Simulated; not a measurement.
## Geometry relaxation of AlNH$_{3}$ (charge +1)

AlNH$_{3}$, charge +1, computed with HF/3-21G, UHF.

The geometry was optimised with HF/3-21G. Figures and captions count atoms from 1; the log counts them from 0 in places.

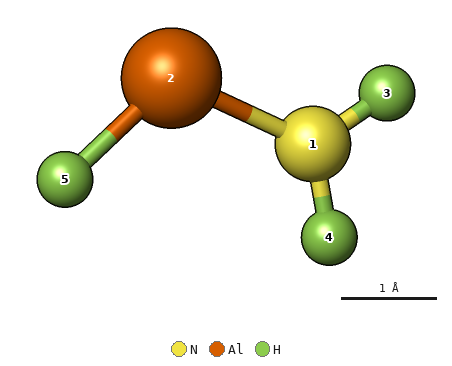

Figure 1. The starting structure (ball-and-stick view, seen at a tilt; atoms are numbered from 1 in the order of the input). Sticks mark near contacts. Bond lengths as drawn: Al–H 1.62 Å, Al–N 1.78 Å and H–N 1.00 Å.

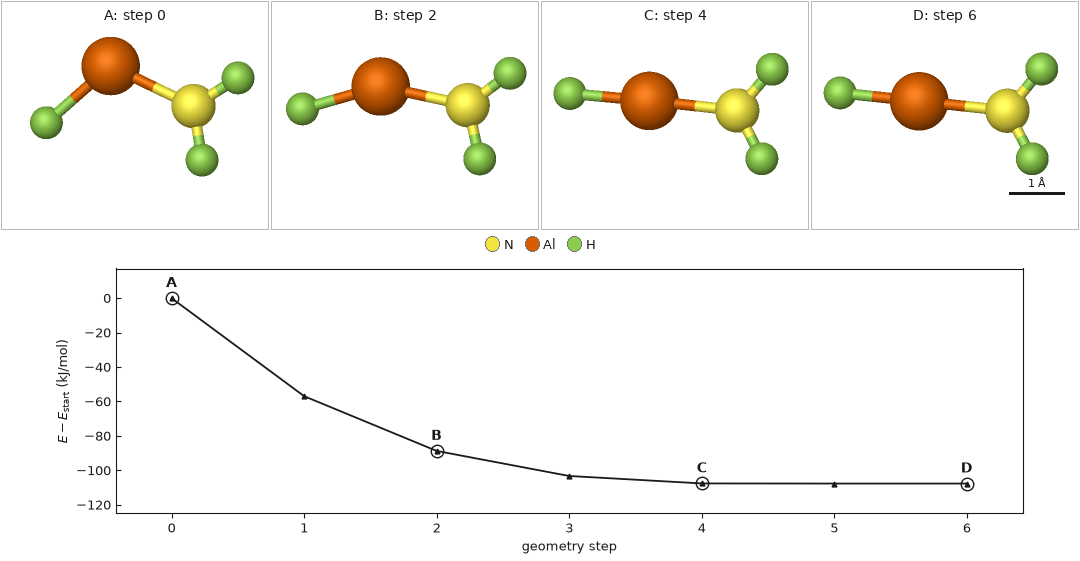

Figure 2. Frames of the relaxation (ball-and-stick view, seen at a tilt) above the curves, on which the letters mark them (the first geometry is step 0 here and step 1 in the log).

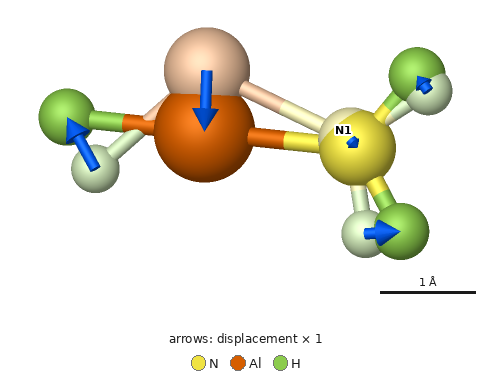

Figure 3. Start (faint) and end (solid) with the displacements as blue arrows, at true length (ball-and-stick view, seen at a tilt). The two geometries are laid on each other by the best rigid fit. After 6 geometry steps the energy has fallen by 107.6 kJ/mol. The largest force component goes from 3 to 0.0015 eV/Å. The largest move after the best rigid fit is that of Al2, 0.65 Å. Largest moves by element: Al 0.65 Å, H 0.63 Å, N 0.11 Å. Among the contacts that change: Al2–H5 1.616 → 1.551 Å, N1–Al2 1.781 → 1.728 Å, N1–H3 1.003 → 1.008 Å. Among the angles that change: N1–Al2–H5 115.8° → 180.0°. (Atoms are counted from 1 in the order of the input.)

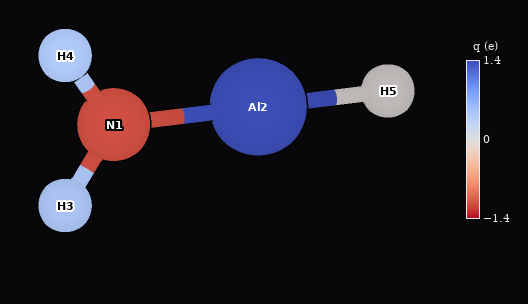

Figure 4. Mulliken charges, as the colour of each atom (ball-and-stick view, seen at a tilt; atoms are numbered from 1 in the order of the input; Mulliken charges depend strongly on the basis). By element: N −1.12, Al +1.34 and H −0.03 to +0.41 e.

These pictures come from the run below.

## Input file
```yaml
crystal:
  periodic: [false, false, false]
  atoms:
    - symbol: "N"
      position_ang: [-0.121081, -0.666277, 0.174692]
    - symbol: Al
      position_ang: [0.838656, 0.832663, 0.122881]
    - symbol: H
      position_ang: [0.149820, -1.503967, 0.655394]
    - symbol: H
      position_ang: [-1.011017, -0.787954, -0.275510]
    - symbol: H
      position_ang: [0.193621, 2.051935, -0.718856]
basis:
  gaussian: {orbitals: 3-21G.json}
total_charge: 1
magnetization: {spin_polarized: true, initial_magnetization: 0}
hamiltonian: {xc: hf}
relax: {}
```

Launch command:
```bash
dft run run.yaml --threads 1 --pin off --max-ram 3480MiB --events-out events.jsonl --progress --plain --runs-dir runs
```

## What the program printed
```
The last accepted step is kept in runs//last_step.txt (removed where the run ends without a failure and the disk answers)
Functional definition: HF
  name "HF"
  exchange = exact_x
  correlation = 0
359 factors; integrals over basis functions are off by at most 2.8e-4 eV
mean field evaluation 1: about -8053.1294 eV, gradient 4.1e1 eV
mean field evaluation 2: about -8053.1291 eV, gradient 4.1e1 eV
mean field evaluation 4: about -8059.9779 eV, gradient 2.0e0 eV
mean field evaluation 8: about -8060.0107 eV, gradient 1.6e-3 eV
mean field evaluation 16: about -8059.8374 eV, gradient 1.3e0 eV
mean field evaluation 32: about -8059.3185 eV, gradient 1.8e0 eV
mean field -8060.01066220 eV, -296.1999285644 hartree, gradient 2.0e-5 eV, S^2 0.000000; 1 other end points of the search recorded, 0 dependent functions left out
the calculation of the forces begins
reference -8060.01066220 eV, -296.1999285644 hartree; 11, 11 occupied and 17, 17 virtual orbitals, 359 factors
relax step   1: F+E_penalty+E_count = -8060.01066220 eV  Δ(F+E_penalty+E_count) = +0.000e0 eV  max|allowed force component| = 2.973e0 eV/Å  Δτ_max = 0.0000 Å  (102 SCF iters, accepted)
these checks for a lower state are left out or cut short: starts, cluster_reference, orbital_swaps, neighbouring_geometries, increment
359 factors; integrals over basis functions are off by at most 2.8e-4 eV
mean field -8060.60051178 eV, -296.2216051368 hartree, gradient 7.1e-5 eV, S^2 0.000000; 1 other end points of the search recorded, 0 dependent functions left out
the calculation of the forces begins
reference -8060.60051178 eV, -296.2216051368 hartree; 11, 11 occupied and 17, 17 virtual orbitals, 359 factors
relax step   2: F+E_penalty+E_count = -8060.60051178 eV  Δ(F+E_penalty+E_count) = -5.898e-1 eV  max|allowed force component| = 1.676e0 eV/Å  Δτ_max = 0.1938 Å  (38 SCF iters, accepted)
these checks for a lower state are left out or cut short: starts, cluster_reference, orbital_swaps, neighbouring_geometries, increment
359 factors; integrals over basis functions are off by at most 2.7e-4 eV
mean field evaluation 64: about -8060.9301 eV, gradient 4.4e-5 eV
mean field -8060.93006680 eV, -296.2337160603 hartree, gradient 7.0e-5 eV, S^2 0.000000; 0 other end points of the search recorded, 0 dependent functions left out
the calculation of the forces begins
reference -8060.93006680 eV, -296.2337160603 hartree; 11, 11 occupied and 17, 17 virtual orbitals, 359 factors
relax step   3: F+E_penalty+E_count = -8060.93006680 eV  Δ(F+E_penalty+E_count) = -3.296e-1 eV  max|allowed force component| = 5.508e-1 eV/Å  Δτ_max = 0.1949 Å  (24 SCF iters, accepted)
these checks for a lower state are left out or cut short: starts, cluster_reference, orbital_swaps, neighbouring_geometries, increment
359 factors; integrals over basis functions are off by at most 2.9e-4 eV
mean field -8061.08080112 eV, -296.2392554442 hartree, gradient 2.1e-5 eV, S^2 0.000000; 0 other end points of the search recorded, 0 dependent functions left out
the calculation of the forces begins
reference -8061.08080112 eV, -296.2392554442 hartree; 11, 11 occupied and 17, 17 virtual orbitals, 359 factors
relax step   4: F+E_penalty+E_count = -8061.08080112 eV  Δ(F+E_penalty+E_count) = -1.507e-1 eV  max|allowed force component| = 7.235e-1 eV/Å  Δτ_max = 0.2000 Å  (27 SCF iters, accepted)
these checks for a lower state are left out or cut short: starts, cluster_reference, orbital_swaps, neighbouring_geometries, increment
359 factors; integrals over basis functions are off by at most 3.0e-4 eV
mean field -8061.12556232 eV, -296.2409003882 hartree, gradient 4.4e-5 eV, S^2 0.000000; 0 other end points of the search recorded, 0 dependent functions left out
the calculation of the forces begins
reference -8061.12556232 eV, -296.2409003882 hartree; 11, 11 occupied and 17, 17 virtual orbitals, 359 factors
relax step   5: F+E_penalty+E_count = -8061.12556232 eV  Δ(F+E_penalty+E_count) = -4.476e-2 eV  max|allowed force component| = 1.177e-1 eV/Å  Δτ_max = 0.0898 Å  (23 SCF iters, accepted)
these checks for a lower state are left out or cut short: starts, cluster_reference, orbital_swaps, neighbouring_geometries, increment
359 factors; integrals over basis functions are off by at most 3.0e-4 eV
mean field -8061.12633814 eV, -296.2409288989 hartree, gradient 2.4e-5 eV, S^2 0.000000; 0 other end points of the search recorded, 0 dependent functions left out
the calculation of the forces begins
reference -8061.12633814 eV, -296.2409288989 hartree; 11, 11 occupied and 17, 17 virtual orbitals, 359 factors
relax step   6: F+E_penalty+E_count = -8061.12633814 eV  Δ(F+E_penalty+E_count) = -7.758e-4 eV  max|allowed force component| = 3.471e-2 eV/Å  Δτ_max = 0.0107 Å  (23 SCF iters, accepted)
these checks for a lower state are left out or cut short: starts, cluster_reference, orbital_swaps, neighbouring_geometries, increment
359 factors; integrals over basis functions are off by at most 3.0e-4 eV
mean field -8061.12635723 eV, -296.2409296006 hartree, gradient 1.7e-5 eV, S^2 0.000000; 0 other end points of the search recorded, 0 dependent functions left out
the calculation of the forces begins
reference -8061.12635723 eV, -296.2409296006 hartree; 11, 11 occupied and 17, 17 virtual orbitals, 359 factors
relax step   7: F+E_penalty+E_count = -8061.12635723 eV  Δ(F+E_penalty+E_count) = -1.909e-5 eV  max|allowed force component| = 1.511e-3 eV/Å  Δτ_max = 0.0009 Å  (18 SCF iters, accepted)
359 factors; integrals over basis functions are off by at most 3.0e-4 eV
mean field evaluation 96: about -8061.1264 eV, gradient 5.1e-4 eV
mean field -8061.12635723 eV, -296.2409296006 hartree, gradient 1.7e-5 eV, S^2 0.000000; 1 other end points of the search recorded, 0 dependent functions left out
the calculation of the forces begins
reference -8061.12635723 eV, -296.2409296006 hartree; 11, 11 occupied and 17, 17 virtual orbitals, 359 factors
Total energy: -8061.12635723 eV, -296.2409296006 hartree
Atom 0 at    -0.204839    -0.735282     0.154927 Å, force    -0.000475    -0.000479    -0.000018 eV/Å
Atom 1 at     0.277809     0.883317    -0.211661 Å, force    -0.000139    -0.000336     0.000038 eV/Å
Atom 2 at     0.327210    -1.388032     0.709412 Å, force    -0.000682     0.000965    -0.000783 eV/Å
Atom 3 at    -1.061037    -1.169436    -0.153395 Å, force     0.001511     0.000737     0.000534 eV/Å
Atom 4 at     0.710856     2.335833    -0.540682 Å, force    -0.000216    -0.000885     0.000228 eV/Å
Dipole moment:     0.089696     0.300765    -0.068103 e Å
```

## Trajectory as extended XYZ (Å, eV, eV/Å), 7 frames, from step=1 to step=7
```
5
Properties=species:S:1:pos:R:3:forces:R:3 step=1 energy=-8060.01066
N    -0.1211   -0.6663    0.1747    2.0807   0.4861   0.9738
Al    0.8387    0.8327    0.1229   -2.9729  -0.7010  -1.3905
H     0.1498   -1.5040    0.6554   -0.1780  -0.2804   0.0108
H    -1.0110   -0.7880   -0.2755   -0.1525   0.3090  -0.2063
H     0.1936    2.0519   -0.7189    1.2226   0.1862   0.6123
5
Properties=species:S:1:pos:R:3:forces:R:3 step=2 energy=-8060.60051
N    -0.1185   -0.7150    0.1953    1.0236   0.5599   0.3529
Al    0.6816    0.8382    0.0326   -1.6757  -0.3746  -0.7921
H     0.1769   -1.5395    0.6845   -0.0491  -0.1180   0.0190
H    -1.0127   -0.8528   -0.2509   -0.0753  -0.0545  -0.0204
H     0.3227    2.1956   -0.7030    0.7766  -0.0128   0.4406
5
Properties=species:S:1:pos:R:3:forces:R:3 step=3 energy=-8060.93007
N    -0.1225   -0.7435    0.2042    0.0534   0.3382  -0.1025
Al    0.5131    0.8461   -0.0650   -0.5508   0.1385  -0.3637
H     0.2171   -1.5428    0.7084    0.0441   0.0286   0.0134
H    -1.0214   -0.9322   -0.2245    0.0610  -0.3164   0.1585
H     0.4638    2.2989   -0.6646    0.3923  -0.1889   0.2944
5
Properties=species:S:1:pos:R:3:forces:R:3 step=4 energy=-8061.08080
N    -0.1638   -0.7264    0.1724   -0.7235  -0.6464  -0.1297
Al    0.3558    0.8785   -0.1661   -0.0590   0.3168  -0.1621
H     0.2612   -1.4639    0.7032    0.5486   0.1312   0.2478
H    -1.0413   -1.1207   -0.1608    0.1618   0.4287  -0.0869
H     0.6381    2.3589   -0.5901    0.0721  -0.2303   0.1309
5
Properties=species:S:1:pos:R:3:forces:R:3 step=5 energy=-8061.12556
N    -0.2029   -0.7329    0.1627   -0.0216  -0.1177  -0.0453
Al    0.2856    0.8805   -0.2087    0.0220   0.1152  -0.0072
H     0.3226   -1.3986    0.7082    0.0111   0.0418   0.0185
H    -1.0580   -1.1616   -0.1575   -0.0090   0.0106   0.0195
H     0.7026    2.3390   -0.5461   -0.0026  -0.0499   0.0144
5
Properties=species:S:1:pos:R:3:forces:R:3 step=6 energy=-8061.12634
N    -0.2047   -0.7356    0.1552    0.0067   0.0234  -0.0062
Al    0.2785    0.8838   -0.2115   -0.0111  -0.0347   0.0077
H     0.3270   -1.3889    0.7096   -0.0029   0.0059  -0.0037
H    -1.0612   -1.1692   -0.1536    0.0057   0.0027   0.0024
H     0.7104    2.3362   -0.5411    0.0016   0.0027  -0.0002
5
Properties=species:S:1:pos:R:3:forces:R:3 step=7 energy=-8061.12636
N    -0.2048   -0.7353    0.1549   -0.0005  -0.0005   0.0000
Al    0.2778    0.8833   -0.2117   -0.0001  -0.0003   0.0000
H     0.3272   -1.3880    0.7094   -0.0007   0.0010  -0.0008
H    -1.0610   -1.1694   -0.1534    0.0015   0.0007   0.0005
H     0.7109    2.3358   -0.5407   -0.0002  -0.0009   0.0002
```

## Results in brief

| quantity | value |
| --- | --- |
| outcome | converged |
| total energy | −296.240930 hartree |
| basis functions | 28 |
| largest force | 0.002 eV/Å |
| SCF solution under orbital rotations | stable |
| hardware | 1 thread of Arm Neoverse V2, 112 GiB of memory available, shared host |
| wall time | 1.6 s |
| peak memory | 0.084 GiB |
